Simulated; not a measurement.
## Electronic structure of C$_{4}$H$_{10}$BClSi in real space

```xyz
17

C     0.9805   -0.3597    0.1904
C     0.9231   -1.3349   -0.9983
C    -0.0525   -0.8591   -2.0948
C    -1.6895   -0.8276    0.4549
B    -0.4170   -0.0294    0.8404
Cl   -0.5245    1.3527    1.9586
Si   -1.8371   -0.7050   -1.4421
H     1.4561    0.5906   -0.1167
H     1.6428   -0.7501    0.9872
H     0.6193   -2.3355   -0.6419
H     1.9307   -1.4686   -1.4271
H    -0.0283   -1.5391   -2.9621
H     0.2732    0.1273   -2.4697
H    -2.4525    0.5952   -1.8402
H    -2.7062   -1.8055   -1.9573
H    -1.4894   -1.9044    0.6131
H    -2.6118   -0.5514    0.9837
```

Geometry: B3LYP-D3(BJ)/def2-SVP.

Method: isolated molecule in a Gaussian basis; Kohn-Sham density functional theory, functional PBE0.

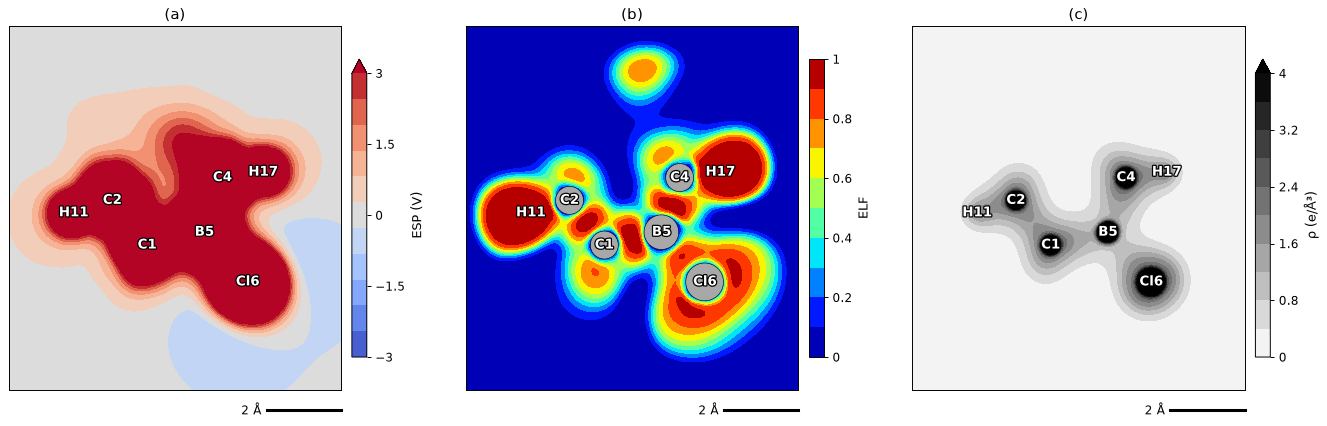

Figure 1. (a) electrostatic potential; (b) electron localisation function; (c) total electron density on the plane of atoms B5, C4 and H17. Grey discs cover the atomic cores in the ELF map.

Q: What do the fields say about this system?

A:
- The plane passes through C, B, Cl and H nuclei.
- C–C (1.54 Å): the density is about 1.6 e/Å³ at the midpoint; the ELF peaks at about 0.95 between the atoms (localised, covalent bonding).
- C–B (1.55 Å): ρ is about 1.4 e/Å³ halfway; the ELF peaks at about 0.95 between the atoms (a shared electron pair).
- B–Cl (1.78 Å): ρ is about 1.3 e/Å³ halfway; the ELF peaks at about 0.90 between the atoms (a shared but strongly polarised pair).
- C–H (1.10 Å): the density is about 1.9 e/Å³ at the midpoint; the ELF climbs to about 1 towards the hydrogen, as it does in any bond to H; an ordinary covalent bond to hydrogen.
- The ELF also peaks beside Cl6, away from the bonds: lone-pair regions.
- In this plane, outside the dense part of the molecule, the potential is most negative (−0.7 V) near Cl6.

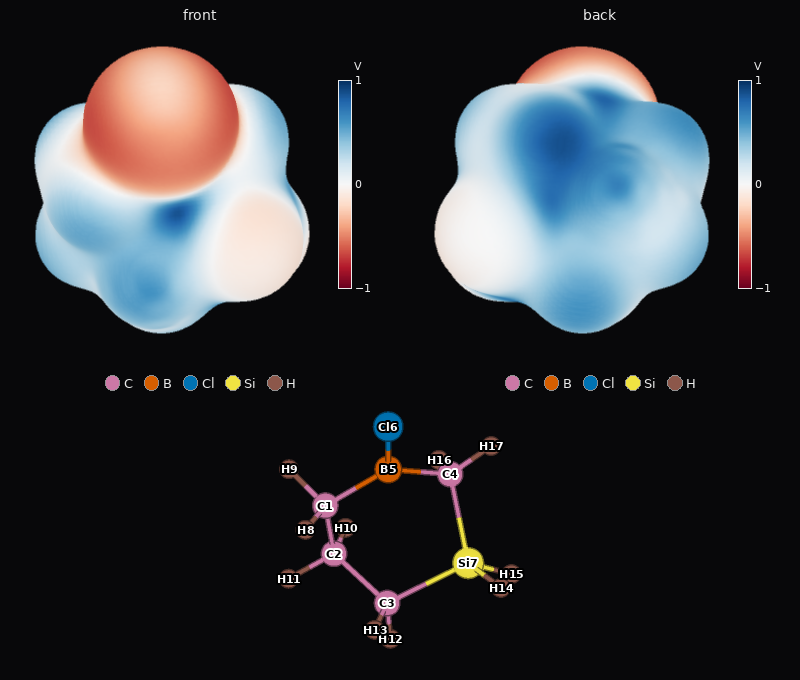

Figure 2. The molecular electrostatic potential painted on the density surface at 0.001 e/bohr³, seen from the front and from behind; the colour scale runs from red (negative) to blue (positive). The bare structure is drawn below in the same view.

Q: Which sites attract a positive test charge, and which a negative one?

A: A positive charge is drawn to the negative regions and a negative charge to the positive ones. The most negative region (about −0.6 V, or −14 kcal/mol for a unit charge) lies over Cl6, the most positive (about +0.9 V, or +21 kcal/mol for a unit charge) over B5, Si7 and H16.

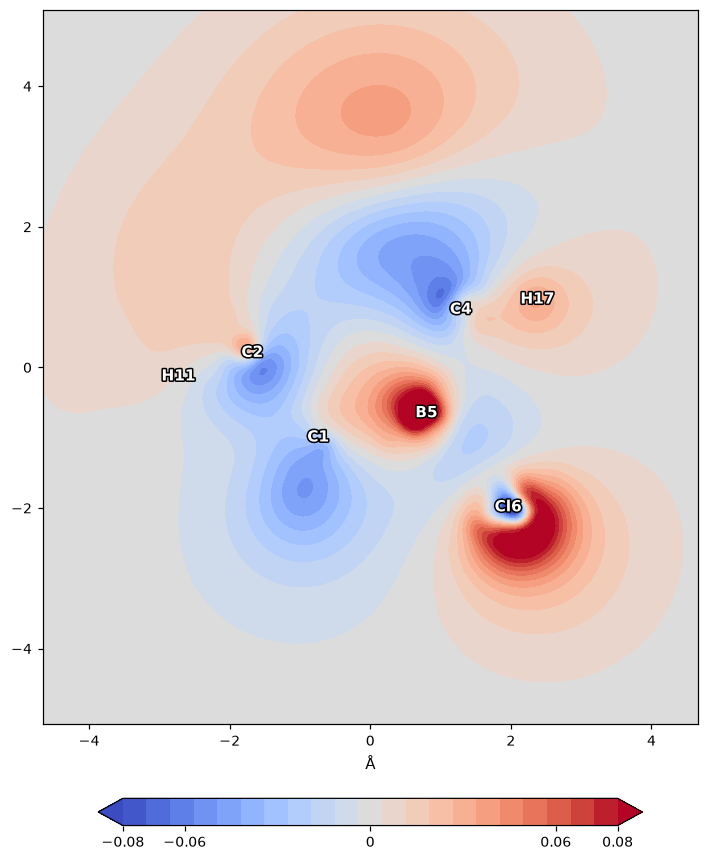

Figure 3. One frontier orbital on the plane of atoms B5, C4 and H17 (values in Å⁻³ᐟ²; the overall sign is arbitrary).

Q: Which orbital is it: HOMO or LUMO?

A: The LUMO, at −0.94 eV. By Hirshfeld shares it lies mainly on B5 (about 40 %), Cl6 (about 15 %), Si7 (about 10 %), C4 (about 10 %) and C1 (about 5 %).

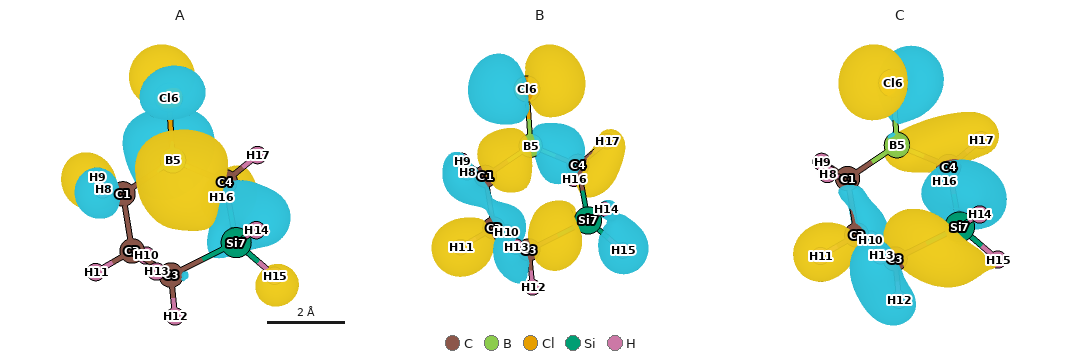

Figure 4. Three frontier orbitals at ±0.08 Å⁻³ᐟ² (yellow and cyan are the two phases), in no order.

Q: Order the three orbitals by energy and name them.

A: C is the HOMO−1 (−8.44 eV). Its weight (Hirshfeld) is mainly on Cl6 (about 20 %), C4 (about 20 %), Si7 (about 20 %) and C3 (about 20 %). B is the HOMO (−8.03 eV). By Hirshfeld shares it lies mainly on Cl6 (about 30 %), C1 (about 10 %), B5 (about 10 %), C4 (about 10 %), C3 (about 5 %) and Si7 (about 5 %). A is the LUMO (−0.94 eV). It lies mainly on B5 (about 40 %), Cl6 (about 15 %), Si7 (about 10 %), C4 (about 10 %) and C1 (about 5 %).

Q: What is the HOMO–LUMO gap?

A: 7.09 eV between the orbital energies.

Run time: the run behind this (17 atoms in its input) took 6.3 s on 4 threads of Arm Neoverse V2. The command was `dft run input.yaml --threads 4 --pin off --max-ram 7830MiB --events-out events.jsonl --progress --plain --runs-dir runs`. The host was shared, so the time is rough. The program was a development build.
